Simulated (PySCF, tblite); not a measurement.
# C₆H₁₄BP: infrared bands, NMR shifts, electronic excitations and core binding energies in gas and solvents

Aim: compute the infrared bands, NMR shifts, electronic excitations and core binding energies of C₆H₁₄BP (`CB(C)P1CC[C@@H]1C`), and see what a dielectric continuum does where one was used.

The runs use tblite 0.8.0 and PySCF 2.14.0, with density-fitted response routines of our own; the level of theory stands in each step. All values are computed, except where a source is named. Atoms are numbered from 0 throughout.

### 1 The starting structure

22 atoms, charge 0, multiplicity 1; geometry from: force field or distance geometry start.

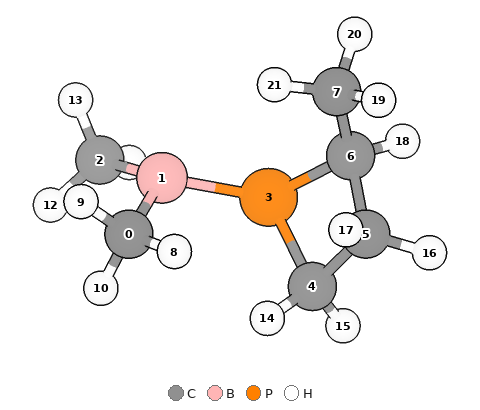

The starting geometry (carbon grey, boron pink, phosphorus orange, hydrogen white), atoms numbered.

### 2 Relaxing the molecule with GFN2-xTB

The job: settings as JSON, then the geometry in Å.

```
{"job": {"kind": "relax", "xc": "GFN2-xTB", "basis": "xTB"}, "charge": 0, "multiplicity": 1}
C     -1.916700    -0.044300     1.116500
B     -1.381600     0.601600    -0.249200
C     -2.525400     1.086400    -1.222000
P      0.103900    -0.274800    -1.082800
C      0.572700    -1.846500    -0.203100
C      1.819700    -1.189000     0.309200
C      1.782500     0.082700    -0.512000
C      2.051500     1.267800     0.357500
H     -1.120100    -0.476100     1.738100
H     -2.417500     0.759800     1.724000
H     -2.697500    -0.819300     0.872600
H     -2.277400     0.817700    -2.279000
H     -3.508900     0.599700    -0.971600
H     -2.612900     2.181900    -1.139000
H     -0.163700    -2.093100     0.568300
H      0.735100    -2.688500    -0.906000
H      2.746400    -1.796600     0.155600
H      1.742800    -0.932900     1.391700
H      2.540700     0.010700    -1.311300
H      2.856200     1.003000     1.091400
H      2.496000     2.062300    -0.289600
H      1.163800     1.706900     0.839900
```

The run is started by

```
OMP_NUM_THREADS=1 python probes_run.py task.json out
```

One launch serves the whole session: the jobs run in the order shown.

Standard output:

```text
step      E/eV     max force
  0    -643.74337    2.887
  1    -644.09043    1.651
  2    -644.27472    0.943
  3    -644.35220    0.784
  4    -644.40637    0.560
  5    -644.43309    0.286
  6    -644.44792    0.216
  7    -644.45958    0.277
  8    -644.47347    0.302
  9    -644.48778    0.290
 10    -644.50167    0.261
 11    -644.51462    0.229
 12    -644.52697    0.281
 13    -644.53944    0.335
 14    -644.55126    0.313
 15    -644.56130    0.258
 16    -644.57051    0.212
 17    -644.57983    0.236
 18    -644.58898    0.218
 19    -644.59718    0.185
 20    -644.60355    0.188
 21    -644.60862    0.180
 22    -644.61419    0.196
 23    -644.62202    0.240
 24    -644.63360    0.305
 25    -644.65010    0.343
 26    -644.67134    0.362
 27    -644.69298    0.323
 28    -644.71052    0.320
 29    -644.72595    0.288
 30    -644.73913    0.239
 31    -644.74713    0.222
 32    -644.75045    0.312
 33    -644.75611    0.133
 34    -644.75992    0.081
 35    -644.76331    0.089
 36    -644.76539    0.091
 37    -644.76652    0.062
 38    -644.76730    0.055
 39    -644.76797    0.052
 40    -644.76856    0.060
 41    -644.76925    0.067
 42    -644.77001    0.064
 43    -644.77094    0.077
 44    -644.77210    0.079
 45    -644.77345    0.087
 46    -644.77475    0.086
 47    -644.77589    0.062
 48    -644.77690    0.078
 49    -644.77798    0.082
 50    -644.77916    0.071
 51    -644.78031    0.069
 52    -644.78143    0.077
 53    -644.78261    0.091
 54    -644.78377    0.075
 55    -644.78482    0.066
 56    -644.78588    0.073
 57    -644.78727    0.086
 58    -644.78959    0.134
 59    -644.79350    0.150
 60    -644.79871    0.136
 61    -644.80423    0.174
 62    -644.81096    0.208
 63    -644.81704    0.350
 64    -644.82444    0.260
 65    -644.83224    0.188
 66    -644.84164    0.153
 67    -644.84775    0.152
 68    -644.85400    0.161
 69    -644.85910    0.138
 70    -644.86361    0.130
 71    -644.86680    0.114
 72    -644.86859    0.069
 73    -644.86957    0.066
 74    -644.87027    0.069
 75    -644.87116    0.064
 76    -644.87234    0.089
 77    -644.87330    0.086
 78    -644.87448    0.087
 79    -644.87595    0.098
 80    -644.87791    0.099
 81    -644.88045    0.121
 82    -644.88383    0.191
 83    -644.88798    0.197
 84    -644.89303    0.209
 85    -644.89837    0.203
 86    -644.90257    0.120
 87    -644.90542    0.117
 88    -644.90779    0.122
 89    -644.91027    0.135
 90    -644.90651    0.318
 91    -644.91297    0.210
 92    -644.91425    0.130
 93    -644.91624    0.104
 94    -644.91926    0.123
 95    -644.92112    0.126
 96    -644.92341    0.068
 97    -644.92457    0.068
 98    -644.92562    0.060
 99    -644.92636    0.055
100    -644.92704    0.048
101    -644.92770    0.054
102    -644.92836    0.057
103    -644.92896    0.049
104    -644.92945    0.041
105    -644.92985    0.042
106    -644.93022    0.045
107    -644.93060    0.040
108    -644.93091    0.034
109    -644.93116    0.032
110    -644.93135    0.026
111    -644.93154    0.025
112    -644.93173    0.026
113    -644.93196    0.032
114    -644.93221    0.031
115    -644.93246    0.031
116    -644.93270    0.035
117    -644.93297    0.041
118    -644.93333    0.048
119    -644.93378    0.053
120    -644.93430    0.045
121    -644.93480    0.050
122    -644.93522    0.044
123    -644.93564    0.047
124    -644.93611    0.057
125    -644.93667    0.055
126    -644.93720    0.074
127    -644.93773    0.058
128    -644.93821    0.056
129    -644.93876    0.050
130    -644.93926    0.049
131    -644.93978    0.045
132    -644.94019    0.053
133    -644.94059    0.054
134    -644.94093    0.061
135    -644.94139    0.055
136    -644.94200    0.064
137    -644.94277    0.074
138    -644.94347    0.067
139    -644.94407    0.095
140    -644.94466    0.065
141    -644.94523    0.044
142    -644.94575    0.039
143    -644.94614    0.050
144    -644.94650    0.049
145    -644.94675    0.032
146    -644.94694    0.039
147    -644.94709    0.032
148    -644.94722    0.027
149    -644.94736    0.027
150    -644.94754    0.033
151    -644.94779    0.039
152    -644.94795    0.041
153    -644.94814    0.023
154    -644.94828    0.022
155    -644.94840    0.023
156    -644.94851    0.024
157    -644.94865    0.028
158    -644.94881    0.032
159    -644.94898    0.030
160    -644.94910    0.026
161    -644.94919    0.022
162    -644.94929    0.020
163    -644.94942    0.026
164    -644.94957    0.027
165    -644.94973    0.028
166    -644.94988    0.027
167    -644.95004    0.028
168    -644.95021    0.030
169    -644.95036    0.033
170    -644.95055    0.031
171    -644.95080    0.023
172    -644.95098    0.027
173    -644.95118    0.026
174    -644.95133    0.025
175    -644.95142    0.024
176    -644.95151    0.022
177    -644.95159    0.024
178    -644.95166    0.019
179    -644.95173    0.016
180    -644.95180    0.014
181    -644.95186    0.014
182    -644.95190    0.012
183    -644.95195    0.013
184    -644.95200    0.014
185    -644.95207    0.019
186    -644.95217    0.021
187    -644.95234    0.034
188    -644.95260    0.040
189    -644.95305    0.048
190    -644.95356    0.059
191    -644.95421    0.058
192    -644.95458    0.051
193    -644.95494    0.031
194    -644.95521    0.031
195    -644.95549    0.028
196    -644.95562    0.024
197    -644.95574    0.019
198    -644.95581    0.012
199    -644.95584    0.012
200    -644.95586    0.012
201    -644.95588    0.013
202    -644.95590    0.013
203    -644.95592    0.009
```

The steps of the relaxation: (not every step is listed)

```csv
step,energy from step 0 (eV),largest force (eV/Å)
0,0.0000,2.8867
1,-0.3471,1.6512
2,-0.5313,0.9432
3,-0.6088,0.7840
4,-0.6630,0.5604
5,-0.6897,0.2858
6,-0.7045,0.2162
7,-0.7162,0.2772
8,-0.7301,0.3023
27,-0.9496,0.3233
46,-1.0314,0.0861
65,-1.0889,0.1882
84,-1.1497,0.2087
103,-1.1856,0.0495
122,-1.1918,0.0440
141,-1.2019,0.0439
160,-1.2057,0.0262
179,-1.2084,0.0164
198,-1.2124,0.0124
199,-1.2125,0.0117
200,-1.2125,0.0124
201,-1.2125,0.0129
202,-1.2125,0.0130
203,-1.2125,0.0091
```

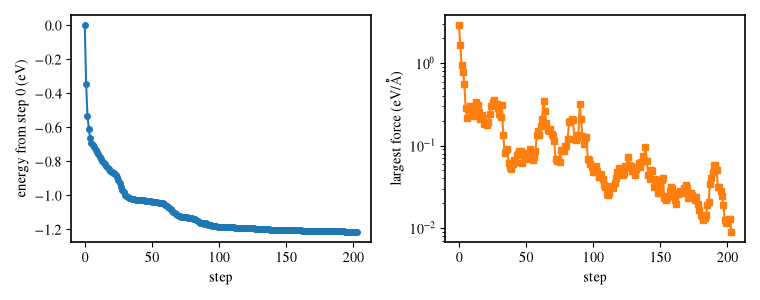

Energy and force, step by step.

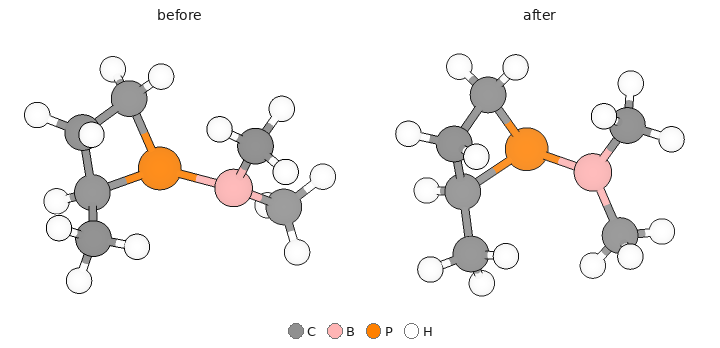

The geometry before (left) and after (right).

Close pairs (by a distance rule), those that changed most:

```csv
bond,before (Å),after (Å),change (Å)
P3–C6,1.809,1.903,+0.094
C0–H9,1.125,1.088,-0.037
C0–H10,1.127,1.090,-0.037
C2–H12,1.126,1.091,-0.034
C4–C5,1.500,1.532,+0.032
C2–H11,1.118,1.088,-0.031
C7–H19,1.121,1.090,-0.031
C7–H20,1.117,1.088,-0.029
```

The next job starts from the end point, and lists it.

### 3 Infrared spectrum with GFN2-xTB

The job: settings as JSON, then the geometry in Å.

```
{"job": {"kind": "ir", "xc": "GFN2-xTB", "basis": "xTB"}, "charge": 0, "multiplicity": 1}
C     -2.237416    -0.626605     0.924135
B     -1.366354     0.126931    -0.155943
C     -1.737290     1.607524    -0.554728
P     -0.089119    -0.831487    -1.183775
C      0.665063    -2.027007     0.059486
C      1.690378    -0.983256     0.513829
C      1.583003    -0.058242    -0.707106
C      1.703591     1.428633    -0.445798
H     -1.658049    -0.789953     1.834440
H     -3.137142    -0.087421     1.214336
H     -2.535353    -1.616880     0.578740
H     -1.067939     2.063353    -1.280987
H     -2.738914     1.620311    -0.987799
H     -1.784637     2.261699     0.315832
H      0.005362    -2.417701     0.831373
H      1.132203    -2.865738    -0.458054
H      2.692274    -1.372928     0.706112
H      1.342475    -0.464645     1.408975
H      2.306774    -0.352444    -1.474525
H      2.716488     1.664663    -0.118640
H      1.496232     1.997196    -1.349998
H      1.007957     1.743385     0.329246
```

Standard output:

```text
mode    cm-1     km/mol
  1      51.0      0.25
  2      87.5      0.32
  3      92.3      0.09
  4     112.4      3.27
  5     148.0      0.62
  6     181.6      0.78
  7     227.7      0.52
  8     249.1      0.04
  9     264.7      0.76
 10     296.5      0.12
 11     348.7      1.15
 12     416.4      0.45
 13     495.7     10.46
 14     540.8      1.55
 15     642.1      2.80
 16     717.0     16.93
 17     727.5      1.01
 18     795.5      6.10
 19     818.5     11.00
 20     853.7     94.37
 21     861.8     12.73
 22     899.9      4.35
 23     927.8      1.38
 24     990.8      1.54
 25    1021.7      4.52
 26    1032.8      3.10
 27    1064.3    192.25
 28    1122.2     81.68
 29    1134.3     20.51
 30    1142.7     11.73
 31    1156.1      5.61
 32    1204.2      9.34
 33    1218.4     11.04
 34    1265.7      0.53
 35    1317.7      6.21
 36    1383.4     34.83
 37    1389.2     11.41
 38    1404.7      2.94
 39    1453.2      0.38
 40    1482.4      0.44
 41    1484.0      2.83
 42    1486.7      0.90
 43    1490.6      1.05
 44    1493.8      0.64
 45    1495.5      5.09
 46    1505.1      1.92
 47    2918.2     24.23
 48    2954.0     61.47
 49    2972.5     22.69
 50    2979.9     45.05
 51    2983.2      7.18
 52    2986.1     49.67
 53    2998.2     41.60
 54    2998.4     35.85
 55    3004.6     11.60
 56    3007.9     36.33
 57    3023.9     47.53
 58    3026.1     23.94
 59    3030.4     22.39
 60    3032.8     28.02
```

Which atoms move in the most intense modes:

```csv
cm⁻¹,km/mol,atoms
854,94.4,"B1 21 %, H12 21 %, H10 11 %, H8 11 %"
1064,192.2,"B1 48 %, H9 14 %"
1122,81.7,B1 50 %
2954,61.5,H16 75 %
2980,45.0,"H17 44 %, H15 42 %"
2986,49.7,"H12 52 %, H8 25 %"
2998,41.6,H19 82 %
3024,47.5,H9 85 %
```

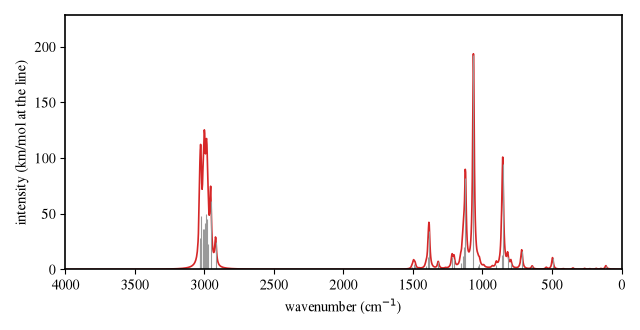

The infrared spectrum from these modes, unscaled. Lines are broadened to a width of 14 cm⁻¹ (Lorentzian).

### 4 Geometry optimisation at PBE0-D3(BJ)/def2-SVP

The job: settings as JSON, then the geometry in Å.

```
{"job": {"xc": "PBE0", "basis": "def2-SVP", "d3": "d3bj", "grid": 1, "shake": 0.01, "kind": "geom"}, "charge": 0, "multiplicity": 1}
C     -2.217010    -0.652160     0.928320
B     -1.372030     0.122400    -0.158100
C     -1.757490     1.605200    -0.563380
P     -0.055890    -0.829230    -1.187300
C      0.662250    -2.033690     0.048930
C      1.686470    -0.978440     0.511440
C      1.592580    -0.060240    -0.706860
C      1.719050     1.434080    -0.450850
H     -1.659880    -0.784550     1.853790
H     -3.139840    -0.089860     1.224360
H     -2.544220    -1.619800     0.587570
H     -1.062140     2.064270    -1.274290
H     -2.767200     1.630520    -0.997400
H     -1.801320     2.264460     0.322840
H      0.000910    -2.428470     0.831630
H      1.131680    -2.851680    -0.450580
H      2.694210    -1.361810     0.704060
H      1.333220    -0.458800     1.414800
H      2.304630    -0.360270    -1.472230
H      2.691550     1.671560    -0.113730
H      1.479840     1.997810    -1.359640
H      1.015530     1.723040     0.320100
```

Standard output:

```text
step   0  E = -602.53191825  max force = 0.031366
step   1  E = -602.53774057  max force = 0.006193
step   2  E = -602.53801363  max force = 0.001303
step   3  E = -602.53805734  max force = 0.000659
step   4  E = -602.53809143  max force = 0.001235
step   5  E = -602.53813187  max force = 0.001204
step   6  E = -602.53818745  max force = 0.001192
step   7  E = -602.53824308  max force = 0.001016
step   8  E = -602.53828679  max force = 0.000926
step   9  E = -602.53829579  max force = 0.000762
step  10  E = -602.53830809  max force = 0.000595
step  11  E = -602.53831006  max force = 0.000182
optimisation converged
```

Run time: 3.4 min. Hardware: 1 thread of Arm Neoverse V2, shared host; peak memory 0.76 GiB.

The steps of the relaxation:

```csv
step,energy from step 0 (eV),largest force component (eV/Å)
0,0.0000,1.6129
1,-0.1584,0.3185
2,-0.1659,0.0670
3,-0.1671,0.0339
4,-0.1680,0.0635
5,-0.1691,0.0619
6,-0.1706,0.0613
7,-0.1721,0.0522
8,-0.1733,0.0476
9,-0.1735,0.0392
10,-0.1739,0.0306
11,-0.1739,0.0094
```

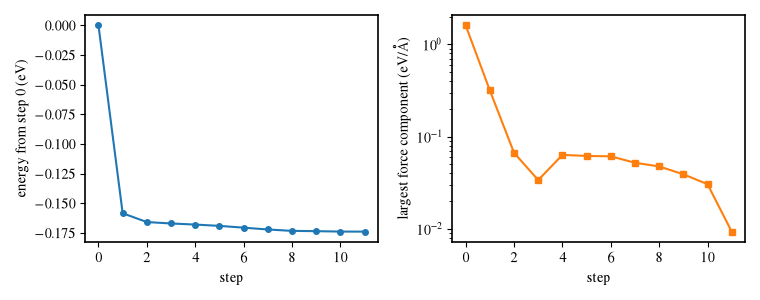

Energy and largest force along the relaxation.

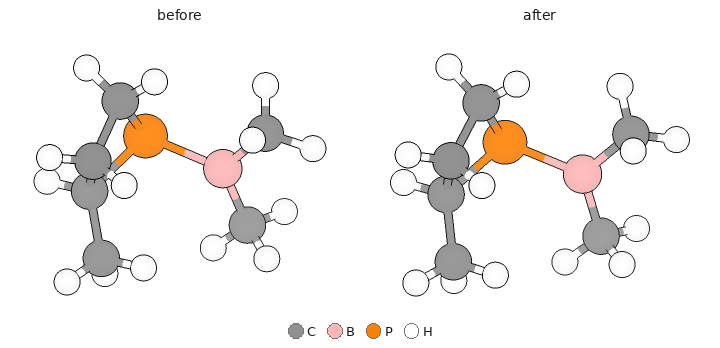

The geometry before (left) and after (right).

Distances of close pairs at the start and the end, largest changes first:

```csv
bond,before (Å),after (Å),change (Å)
C7–H19,1.056,1.103,+0.047
C4–H15,1.067,1.101,+0.034
B1–P3,1.923,1.890,-0.033
C0–H10,1.077,1.100,+0.023
C0–H8,1.088,1.108,+0.020
C0–H9,1.120,1.102,-0.019
C7–H21,1.083,1.101,+0.018
C6–H18,1.088,1.104,+0.016
```

The final coordinates are the input of the step that follows.

```csv
at the end point,value
point group (found at 0.08 Å tolerance),C1
"rotational constants (GHz, main isotopes)","2.140, 1.392, 1.028"
dipole moment (D),1.39
```

### 5 Shielding tensors: PBE0/pcSseg-1

The job: settings as JSON, then the geometry in Å.

```
{"job": {"kind": "nmr", "xc": "PBE0", "basis": "pcSseg-1"}, "charge": 0, "multiplicity": 1}
C     -2.485498    -0.596844     0.632191
B     -1.426753     0.184453    -0.233519
C     -1.612502     1.725266    -0.501337
P     -0.060625    -0.787648    -1.104718
C      0.595537    -2.071610     0.097518
C      1.674997    -1.082700     0.564463
C      1.641030    -0.101853    -0.623830
C      1.875918     1.361991    -0.338237
H     -2.183831    -0.457550     1.689028
H     -3.505439    -0.188238     0.548070
H     -2.517186    -1.683042     0.459506
H     -0.827587     2.211857    -1.096139
H     -2.579156     1.887084    -1.011516
H     -1.699834     2.257816     0.462860
H     -0.092537    -2.446222     0.868528
H      1.008429    -2.933735    -0.448290
H      2.665590    -1.520283     0.782322
H      1.331813    -0.557011     1.471552
H      2.337508    -0.440714    -1.410262
H      2.911146     1.525868     0.005385
H      1.725129     1.982747    -1.234853
H      1.198033     1.732644     0.446119
```

Method: GIAO PBE0/pcSseg-1 NMR shielding, non-relativistic, gas phase.

Standard output:

```text
coarse grid: 17912 points
cycle   1  E = -602.6422393023  dE =  6.135e-01  |g| = 5.038e-01  |ddm| = 4.051e+00
cycle   2  E = -602.6266790316  dE =  1.556e-02  |g| = 5.655e-01  |ddm| = 9.729e-01
cycle   3  E = -602.7117457836  dE = -8.507e-02  |g| = 4.990e-02  |ddm| = 5.544e-01
cycle   4  E = -602.7123400039  dE = -5.942e-04  |g| = 2.576e-02  |ddm| = 1.112e-01
cycle   5  E = -602.7125272376  dE = -1.872e-04  |g| = 3.512e-03  |ddm| = 3.477e-02
cycle   6  E = -602.7125295034  dE = -2.266e-06  |g| = 1.545e-03  |ddm| = 5.222e-03
final grid: 165592 points
cycle   7  E = -602.7598612535  dE = -4.639e-05  |g| = 9.987e-03  |ddm| = 3.867e-02
cycle   8  E = -602.7598470596  dE =  1.419e-05  |g| = 1.237e-02  |ddm| = 1.936e-02
cycle   9  E = -602.7598875488  dE = -4.049e-05  |g| = 8.147e-04  |ddm| = 1.205e-02
cycle  10  E = -602.7598877394  dE = -1.907e-07  |g| = 1.886e-04  |ddm| = 1.433e-03
cycle  11  E = -602.7598877479  dE = -8.476e-09  |g| = 5.828e-05  |ddm| = 2.218e-04
cycle  12  E = -602.7598877487  dE = -7.917e-10  |g| = 2.189e-05  |ddm| = 9.229e-05
converged SCF energy = -602.7598877487

GIAO shielding tensors (ppm)
atom      isotropic    diamagn.    paramagn.     s11        s22        s33       span
  0 C      169.517     252.772     -83.255    147.720    175.658    185.174     37.453
  1 B        9.181     192.410    -183.229    -72.112    -24.076    123.731    195.843
  2 C      169.554     251.967     -82.413    150.023    176.654    181.985     31.962
  3 P      289.571     968.905    -679.335    199.170    314.093    355.450    156.280
  4 C      162.623     255.622     -92.999    145.542    159.297    183.031     37.489
  5 C      142.707     251.862    -109.156    120.737    144.767    162.616     41.879
  6 C      143.436     254.828    -111.392    120.117    145.725    164.466     44.348
  7 C      160.256     246.869     -86.613    143.393    158.602    178.774     35.380
  8 H       30.645      30.887      -0.242     27.275     29.018     35.642      8.367
  9 H       30.097      29.073       1.024     26.017     28.613     35.662      9.645
 10 H       29.799      31.067      -1.268     25.348     30.418     33.631      8.283
 11 H       29.829      32.207      -2.378     25.354     30.326     33.807      8.452
 12 H       30.312      28.841       1.472     26.059     28.241     36.636     10.577
 13 H       30.305      30.321      -0.016     27.165     28.867     34.883      7.717
 14 H       29.289      32.458      -3.169     25.012     27.970     34.884      9.872
 15 H       28.949      31.692      -2.743     25.950     26.485     34.413      8.463
 16 H       28.817      30.807      -1.989     24.021     26.011     36.420     12.398
 17 H       29.390      32.617      -3.227     26.466     29.376     32.329      5.863
 18 H       28.278      32.737      -4.459     24.678     28.549     31.605      6.927
 19 H       29.928      28.631       1.297     25.459     27.385     36.939     11.480
 20 H       29.789      29.893      -0.104     26.407     27.089     35.871      9.463
 21 H       30.322      31.539      -1.217     26.569     30.305     34.092      7.523
```

Wall time 35 s (1 thread of Arm Neoverse V2, shared host); peak memory 1 GiB.

The references, computed at this level on geometries of the same kind, shield at (ppm): ¹H TMS 31.27, ¹³C TMS 184.4, ³¹P H3PO4 310.1, ¹¹B BF3·OEt2 100.7. Their shielding less the atom's gives the shift. The references are single molecules in the gas phase, so shifts against H2O, NH3, PH3, H3PO4 or CFCl3 are not on the usual liquid scales and can be off by tens of ppm. Atoms listed in one row are averaged.

```csv
atoms,environment,σ (ppm),δ (ppm),δ scaled to CDCl3
C5,sp3 CH2 in a ring,142.7,41.7,40.0
C6,sp3 CH bonded to P,143.4,41.0,39.3
C7,methyl carbon,160.3,24.2,22.9
C4,sp3 CH2 bonded to P,162.6,21.8,20.6
"C0, C2",methyl carbon bonded to B,169.5,14.9,13.9
H18,hydrogen on an sp3 CH bonded to P,28.28,2.99,3.05
H16,hydrogen on an sp3 CH2 in a ring,28.82,2.45,2.54
H15,hydrogen on an sp3 CH2 bonded to P,28.95,2.32,2.41
H14,hydrogen on an sp3 CH2 bonded to P,29.29,1.98,2.09
H17,hydrogen on an sp3 CH2 in a ring,29.39,1.88,1.99
"H19, H20, H21",hydrogen on a methyl carbon,30.01,1.25,1.40
"H8, H9, H10, H11, H12, H13",hydrogen on a methyl carbon bonded to B,30.16,1.10,1.26
B1,"boron bonded to 2 C, P",9.2,91.5,–
P3,"phosphorus bonded to 2 C, B, in a 4-membered ring",289.6,20.6,–
```

The scaled column applies a straight-line fit of computed shieldings to shifts measured in CDCl3 (root-mean-square error 0.21 ppm for H, 2.0 ppm for C).

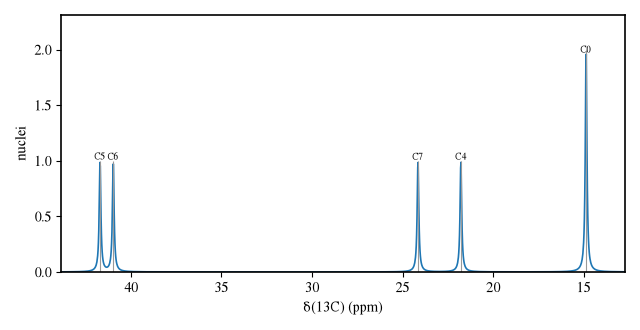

¹³C lines at the computed shifts, without couplings. Lines are broadened to a width of 0.11 ppm (Lorentzian).

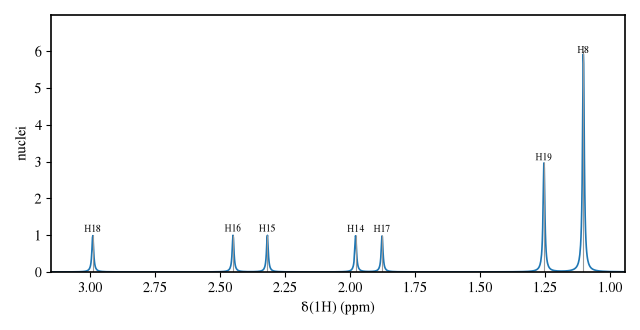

¹H lines at the computed shifts, without couplings. Lines are broadened to a width of 0.01 ppm (Lorentzian).

Charges from the same density, by scheme (e):

```csv
atoms,Mulliken,IAO,Hirshfeld,ESP fit
"C0, C2",-0.50,-0.55,-0.19,-0.78
B1,0.26,0.08,0.12,0.76
P3,0.18,0.36,0.07,-0.58
C4,-0.41,-0.42,-0.11,0.18
C5,-0.14,-0.25,-0.07,-0.43
C6,-0.51,-0.25,-0.05,0.60
C7,-0.21,-0.41,-0.12,-0.76
```

IAO charges:

C0 -0.55; B1 0.08; C2 -0.55; P3 0.36; C4 -0.42; C5 -0.25; C6 -0.25; C7 -0.41; H8 0.16; H9 0.15; H10 0.14; H11 0.14; H12 0.16; H13 0.15; H14 0.14; H15 0.14; H16 0.13; H17 0.13; H18 0.14; H19 0.14; H20 0.14; H21 0.13

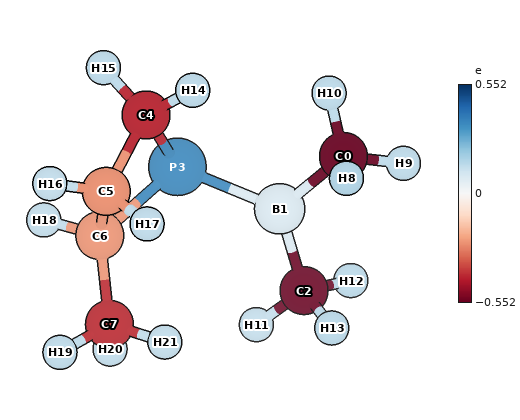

IAO charges, as colours on the atoms.

Mayer bond orders: C0–B1 1.04, B1–C2 1.05, B1–P3 1.11, P3–C4 0.97, C4–C5 1.00, C5–C6 0.96, C6–C7 1.04, C6–P3 0.94.

Ring of atoms P3, C4, C5, C6: NICS(0) -2.2, NICS(1) -1.2, NICS(1)zz 6.3 ppm (means of both faces).

(Continued in part 2 of 3.)
